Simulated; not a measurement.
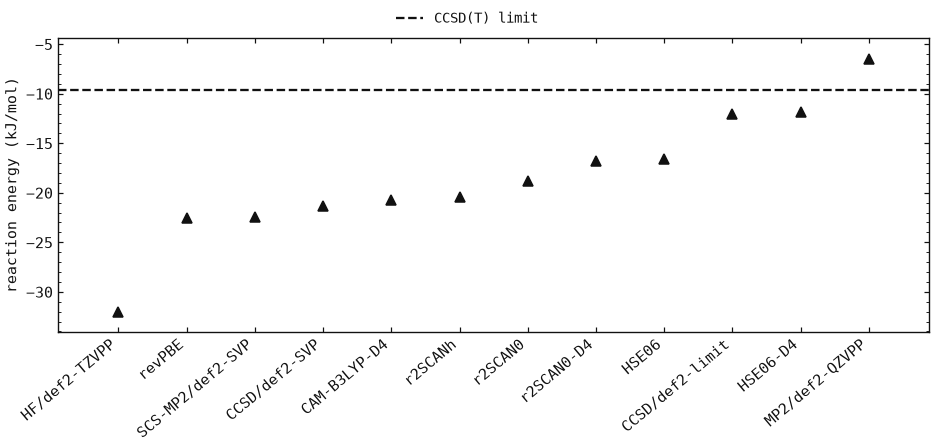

Electronic reaction energy of BSiNH₆S ([SiH3]NBS) + HF (F) → BH₂SF (FBS) + SiNH₅ (N[SiH3]) (SMILES in brackets) at several levels (functionals in def2-TZVPP unless a basis is named), isolated molecules at PBE0-D4 triple-zeta geometries, minima by their frequencies, no zero-point or thermal terms. The line is frozen-core CCSD(T) at the basis limit (MP2 extrapolated from triple and quadruple zeta, plus CCSD(T) less MP2 in a smaller set). No dispersion term is added to revPBE, r2SCANh, r2SCAN0 and HSE06. The distance of SCS-MP2/def2-SVP, CCSD/def2-SVP and MP2/def2-QZVPP to the limit includes basis error.

### What do zero-point energy and temperature add?

Zero-point change 2.3 kJ/mol; at 298.15 K and 1 bar the CCSD(T) limit plus thermal terms gives an enthalpy of reaction of −9.7 and a free energy of −16.6 kJ/mol (harmonic PBE0-D4 modes, ideal gas).

### What range do the values span, the line included?

From −32.0 kJ/mol (HF/def2-TZVPP) to −6.5 kJ/mol (MP2/def2-QZVPP).

Known limits of this run: one conformer of each flexible molecule.
